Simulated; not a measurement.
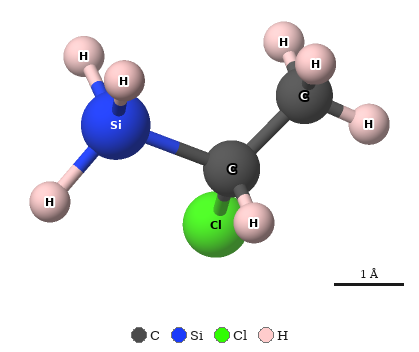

Fig. 1: The structure (ball-and-stick view, seen at a tilt). Bond lengths as drawn: C–C 1.51 Å, C–Cl 1.80 Å, C–H 1.09 Å, C–Si 1.89 Å and H–Si 1.48 to 1.49 Å.

## Run report: C2H7ClSi, single-point calculation

- system: C2H7ClSi, multiplicity 2, SMILES CC([SiH3])Cl
- method: UKS B97/def2-TZVPP

The geometry comes from this level: PBE0-D4/def2-TZVP.

Input:
```yaml
crystal:
  periodic: [false, false, false]
  atoms:
    - {symbol: C, position_ang: [-0.717208, 1.222864, -0.073708]}
    - {symbol: C, position_ang: [-0.232180, -0.107123, -0.609561]}
    - {symbol: Si, position_ang: [0.993321, -0.999550, 0.519265]}
    - {symbol: Cl, position_ang: [-1.623185, -1.226795, -0.850556]}
    - {symbol: H, position_ang: [-1.447492, 1.676083, -0.747464]}
    - {symbol: H, position_ang: [-1.184348, 1.107097, 0.906413]}
    - {symbol: H, position_ang: [0.127912, 1.909999, 0.028979]}
    - {symbol: H, position_ang: [0.205086, 0.019346, -1.602426]}
    - {symbol: H, position_ang: [0.343367, -1.246163, 1.830807]}
    - {symbol: H, position_ang: [2.187638, -0.131480, 0.717249]}
    - {symbol: H, position_ang: [1.412489, -2.281179, -0.098298]}
basis:
  gaussian: {orbitals: def2-TZVPP}
magnetization: {spin_polarized: true, initial_magnetization: 1}
hamiltonian: {xc: {name: B97}}
```

Launch command:
```bash
dft run in.yaml --threads 4 --pin off --events-out ev --progress --plain --max-ram 10444MiB
```

Log:
```
Error: a molecule whose nuclei and cores have a total charge of 50 cannot have a net charge of 0 together with 1 unpaired electrons
```

What the run reported:

```csv
quantity,value
outcome,refused by the program
hardware,"4 threads of Arm Neoverse V1, 23 GiB of memory available, shared host"
```

Diagnosis:

The input was spoiled on purpose: the charge and multiplicity don't fit the number of electrons. The program refused the input: “a molecule whose nuclei and cores have a total charge of 50 cannot have a net charge of 0 together with 1 unpaired electrons”

Run time: the run behind this (11 atoms in its input) lasted 0.05 s of wall time on 4 threads of Arm Neoverse V1. The machine was shared with other jobs. The program was a development build.
